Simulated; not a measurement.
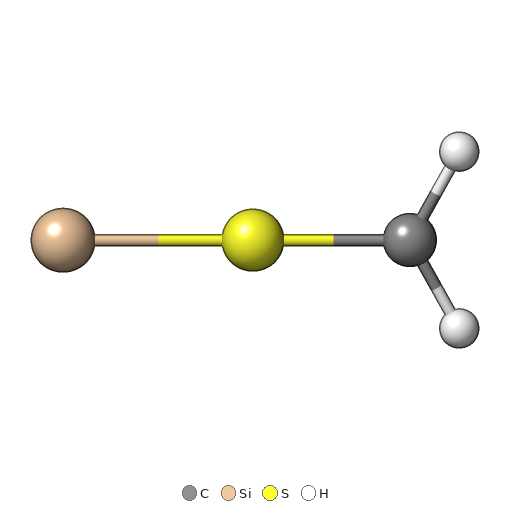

Rendered structure (ball-and-stick style).

The computed structure is the end point of a PBE0-D4/def2-TZVP optimisation. No frequency run is at hand to confirm it as a minimum.

What does the picture show?

The molecule is CH2SSi. All atoms lie on one plane. Coordination: 1 C trigonal planar; 1 S linear.

The parts below concern this one geometry. Atoms keep their numbers from picture to picture.

**Electronic properties**

No frequency run is at hand to confirm it as a minimum. Method: RKS PBE0-D4/def2-TZVPP.

Computed properties:

- HOMO energy (Kohn–Sham orbital): −5.39 eV
- LUMO energy (Kohn–Sham orbital): −2.39 eV
- HOMO–LUMO gap: 3.00 eV

**Charges**

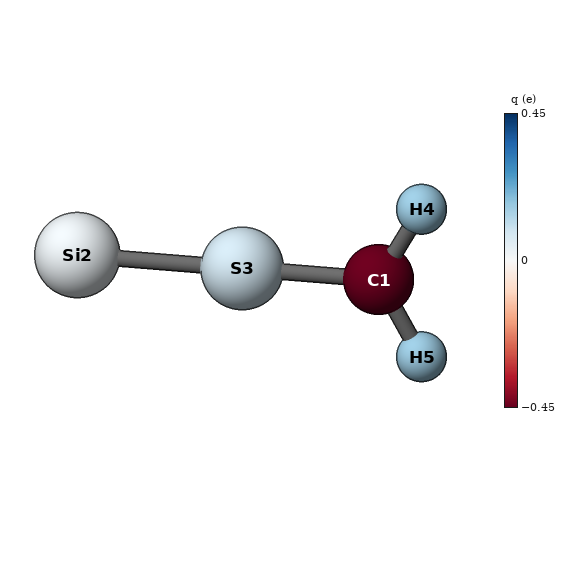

Atoms are coloured by their Mulliken charges. No frequency run is at hand to confirm it as a minimum. Level of theory: RKS PBE0-D4/def2-TZVP.

Question: Which atom carries the highest charge (most positive or least negative)?

Answer: H4, H5 (0.16 e).

Question: And the lowest?

Answer: C1 (−0.44 e).

Give the Mulliken charges atom by atom.

```
atom  value (e)
  C1      −0.44
 Si2       0.03
  S3       0.09
  H4       0.16
  H5       0.16
```

**Dipole moment**

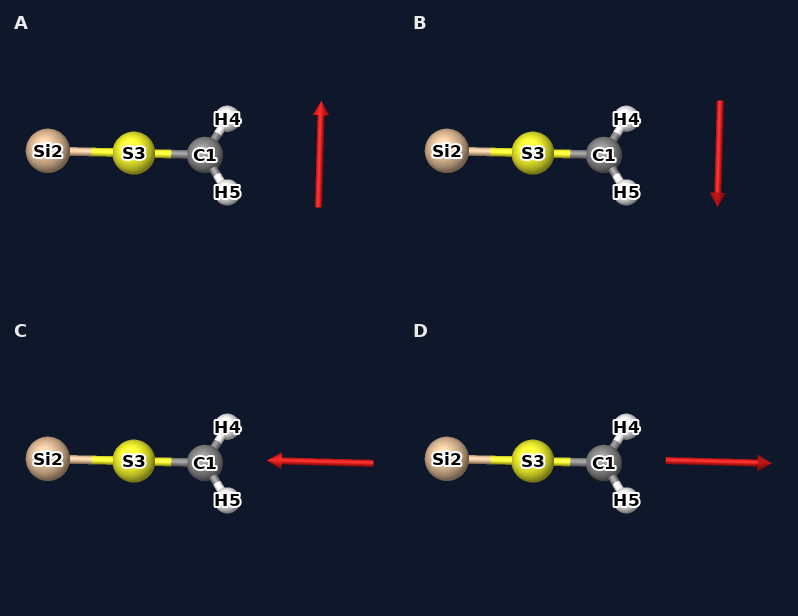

The same molecule four times, each with an arrow. No frequency run is at hand to confirm it as a minimum. Method: RKS PBE0-D4/def2-TZVP.

Question: Which arrow points along the dipole moment, from the negative to the positive end?

Answer: C. The dipole moment is 0.47 D; it points from the side of H4, H5 to the side of Si2 (the outermost atoms at the two ends).

Mulliken values depend strongly on the basis set and can even reverse the polarity of a bond.

Wall time of the runs with 5 atoms in the input: PBE0-D4/def2-TZVPP, 1.6 s; PBE0-D4/def2-TZVP, 10 s. They ran on 2 threads of Arm Neoverse V1. Launch command: `dft run in.yaml --threads 2 --pin off --events-out ev --progress --plain --max-ram 4352MiB`. The times give a sense of scale, and aren't a controlled comparison. The hosts were shared, so the times are rough. The program was a development build.
